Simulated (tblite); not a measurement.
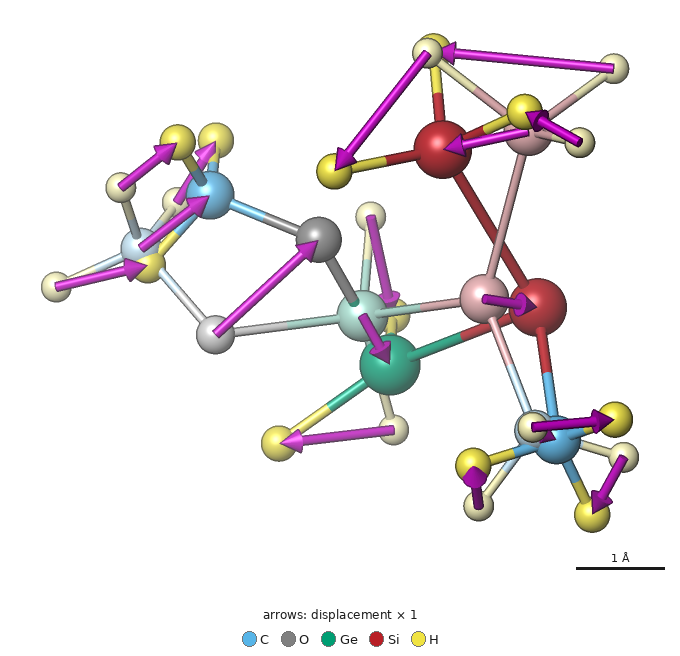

This is a relaxation of C$_{2}$H$_{11}$GeOSi$_{2}$ (multiplicity 2). The starting structure is drawn faded, the final one solid; purple arrows show the displacements, at their true length. The two geometries are superimposed by the best rigid fit.

A ball-and-stick model, seen at a tilt.

These are results of GFN2-xTB geometry optimisation, gas phase in tblite, not measurements. 

Q: What did the optimiser do to the structure, and how much energy did it gain?

A: Over 251 geometry steps the energy falls by 1.148 eV. An H atom moves most after the best rigid fit: 2.09 Å. Largest moves by element: H 2.09 Å, O 1.61 Å, C 1.03 Å, Si 1.02 Å, Ge 0.68 Å. Among the contacts that change: O–Si 4.719 → 2.484 Å, Si–Si 2.146 → 2.357 Å, Ge–Si 2.252 → 2.421 Å, C–Si 1.819 → 1.924 Å. Among the angles between lasting bonds that change: Si–Ge–H 108.1° → 142.8°, O–Ge–Si 110.0° → 77.7°, Ge–Si–Si 120.8° → 100.1°. Among other motions, groups turn about C–O by about 95°, Ge–O by about 65°.

Run time: the GFN2-xTB geometry optimisation behind this (17 atoms in its input) took 2 s of wall time on one thread of Arm Neoverse V2, with a peak memory of 0.18 GiB. The host was shared with other jobs, which can slow a run.
